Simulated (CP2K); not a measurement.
# CH5BFNO (SMILES COB(N)F): GFN1-xTB

What is the vertical ionisation energy of CH5BFNO at GFN1-xTB? 

The results are computed with CP2K 2026.2.

5 further runs of the same task are left out: 1 that didn't finish, 4 set aside as unsound or not needed.

## 1. The structure to begin with

CH5BFNO has 10 atoms, charge 0, and is taken as a singlet. As SMILES, `COB(N)F`. The coordinates come from a PBE0-D4/def2-TZVP relaxation. This is one conformer, not always the lowest.

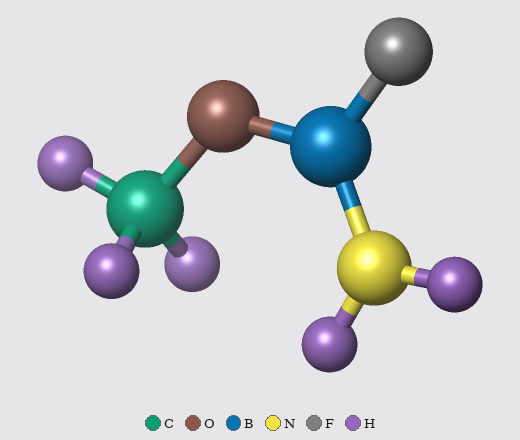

Viewed from a chosen angle; carbon teal, oxygen brown, boron blue, nitrogen yellow, fluorine grey, hydrogen purple.

## 2. A single-point energy at GFN1-xTB

File gas.inp:

```
&GLOBAL
   PROJECT gas
   RUN_TYPE ENERGY
   PRINT_LEVEL MEDIUM
&END GLOBAL

&FORCE_EVAL
   METHOD Quickstep
   &DFT
      &QS
         METHOD XTB
         EPS_DEFAULT 1.0E-10
         &XTB
            GFN_TYPE 1
            CHECK_ATOMIC_CHARGES F
         &END XTB
      &END QS
      &POISSON
         PERIODIC NONE
         POISSON_SOLVER ANALYTIC
      &END POISSON
      &SCF
         SCF_GUESS ATOMIC
         EPS_SCF 1.0E-06
         MAX_SCF 80
         &DIAGONALIZATION
            ALGORITHM STANDARD
         &END DIAGONALIZATION
         &MIXING
            METHOD BROYDEN_MIXING
            ALPHA 0.3
            NBUFFER 8
         &END MIXING
      &END SCF
      &PRINT
         &MOMENTS
            PERIODIC F
            REFERENCE COM
            MAX_MOMENT 1
         &END MOMENTS
         &MO ON
            ENERGIES T
            OCCUPATION_NUMBERS T
            NDIGITS 6
            &EACH
               QS_SCF 0
            &END EACH
            ADD_LAST NUMERIC
         &END MO
         &HIRSHFELD OFF
         &END HIRSHFELD
      &END PRINT
   &END DFT
   &SUBSYS
      &CELL
         ABC 16.3 13.8 14.8
         PERIODIC NONE
      &END CELL
      &COORD
         SCALED T
         C    0.41570552   0.50231522   0.45566216
         O    0.49188344   0.49132246   0.41237162
         B    0.56101840   0.47298188   0.46077703
         N    0.56433129   0.46330797   0.55518243
         F    0.63042331   0.46373551   0.41327027
         H    0.41623926   0.56350362   0.50286486
         H    0.39817178   0.43649638   0.49233108
         H    0.36957669   0.51639493   0.40398649
         H    0.51550307   0.46913406   0.59601351
         H    0.61738650   0.44969203   0.58718919
      &END COORD
   &END SUBSYS
&END FORCE_EVAL
```

On the command line:

```console
$ OMP_NUM_THREADS=1 cp2k.psmp gas.inp > gas.out
```

Log, cut to the lines that bear on the results:

```text
CP2K| version string:                                       CP2K version 2026.2
[...]
 GLOBAL| Method name                                                        CP2K
[...]
 GLOBAL| Run type                                                         ENERGY
[...]
                             - Atoms:                                         10
[...]
                             - Spherical basis functions:                     30
[...]
 Number of electrons:                                                         30
[...]
     1 NoMix/Diag. 0.30E+00    0.0     0.97827313       -19.1890405366 -1.92E+01
[...]
    36 Broy./Diag. 0.30E+00    0.0     0.00000080       -19.3893199655  1.92E-06
  *** SCF run converged in    36 steps ***
[...]
 TB_DIPOLE| Moment [Debye]         -2.09137234       0.07803737       3.07464958
 TB_DIPOLE| Derivative [a.u.]       0.00000000       0.00000000       0.00000000
[...]
 ENERGY| Total FORCE_EVAL ( QS ) energy [hartree]            -19.389319965535069
[...]
```

Run time: 0.41 s. Hardware: 1 thread of Arm Neoverse V1, shared host; peak memory 0.15 GiB.

## 3. The doublet cation at the same level

File gas.inp:

```
&GLOBAL
    PROJECT gas
    RUN_TYPE ENERGY
    PRINT_LEVEL MEDIUM
&END GLOBAL
&FORCE_EVAL
    METHOD QS
    &DFT
        CHARGE 1
        MULTIPLICITY 2
        UKS T
        ! Quickstep
        &QS
            METHOD XTB
            EPS_DEFAULT 1.0E-10
            &XTB
                GFN_TYPE 1
                CHECK_ATOMIC_CHARGES F
            &END XTB
        &END QS
        &POISSON
            PERIODIC NONE
            POISSON_SOLVER ANALYTIC
        &END POISSON
        ! self-consistent field
        &SCF
            SCF_GUESS ATOMIC
            EPS_SCF 1.0E-06
            MAX_SCF 80
            &DIAGONALIZATION
                ALGORITHM STANDARD
            &END DIAGONALIZATION
            &MIXING
                METHOD BROYDEN_MIXING
                ALPHA 0.3
                NBUFFER 8
            &END MIXING
        &END SCF
        ! extra output
        &PRINT
            &MOMENTS
                PERIODIC F
                REFERENCE COM
                MAX_MOMENT 1
            &END MOMENTS
            &MO ON
                ENERGIES T
                OCCUPATION_NUMBERS T
                NDIGITS 6
                &EACH
                    QS_SCF 0
                &END EACH
                ADD_LAST NUMERIC
            &END MO
            &HIRSHFELD OFF
            &END HIRSHFELD
        &END PRINT
    &END DFT
    ! atoms, cell and kinds
    &SUBSYS
        ! vacuum box
        &CELL
            ABC 16.3 13.8 14.8
            PERIODIC NONE
        &END CELL
        &COORD
            SCALED T
            C    0.41570552   0.50231522   0.45566216
            O    0.49188344   0.49132246   0.41237162
            B    0.56101840   0.47298188   0.46077703
            N    0.56433129   0.46330797   0.55518243
            F    0.63042331   0.46373551   0.41327027
            H    0.41623926   0.56350362   0.50286486
            H    0.39817178   0.43649638   0.49233108
            H    0.36957669   0.51639493   0.40398649
            H    0.51550307   0.46913406   0.59601351
            H    0.61738650   0.44969203   0.58718919
        &END COORD
    &END SUBSYS
&END FORCE_EVAL
```

On the command line:

```console
$ OMP_NUM_THREADS=1 cp2k.psmp -i gas.inp -o gas.out
```

Log, cut to the lines that bear on the results:

```text
CP2K| version string:                                       CP2K version 2026.2
[...]
 GLOBAL| Method name                                                        CP2K
[...]
 GLOBAL| Run type                                                         ENERGY
[...]
                             - Atoms:                                         10
[...]
                             - Spherical basis functions:                     30
[...]
 Number of electrons:                                                         15
[...]
     1 NoMix/Diag. 0.30E+00    0.0     0.82186071       -18.5762677411 -1.86E+01
[...]
    69 Broy./Diag. 0.30E+00    0.0     0.00000096       -18.8115247833  5.65E-07
  *** SCF run converged in    69 steps ***
[...]
 TB_DIPOLE| Moment [Debye]         -3.87920221       0.12551200       5.91263796
 TB_DIPOLE| Derivative [a.u.]       0.00000000       0.00000000       0.00000000
[...]
 ENERGY| Total FORCE_EVAL ( QS ) energy [hartree]            -18.811524783252953
[...]
```

It took 0.63 s on 1 thread of Arm Neoverse V1, shared host; peak memory 0.15 GiB.

## 4. Summary of results

Level: GFN1-xTB.

| quantity | value |
| --- | --- |
| singlet CH5BFNO: total energy | -19.38932 Eh |
| singlet CH5BFNO: dipole moment (from atomic charges alone) | 3.72 D |
| singlet CH5BFNO: HOMO energy | -11.68 eV |
| singlet CH5BFNO: dispersion energy | -6.38 kJ/mol |
| doublet cation: total energy | -18.81152 Eh |
| doublet cation: HOMO energy (highest over α and β) | -19.43 eV |
| doublet cation: dispersion energy | -6.38 kJ/mol |
| vertical ionisation energy (to the doublet cation) | 15.723 eV |

The vertical ionisation energy comes to 15.72 eV (363 kcal/mol). xTB total energies overstate such differences by several eV unless an empirical shift is taken off; none is applied here. The dipole (singlet CH5BFNO) comes from point charges on the atoms alone, without atomic dipoles, so it is partial.
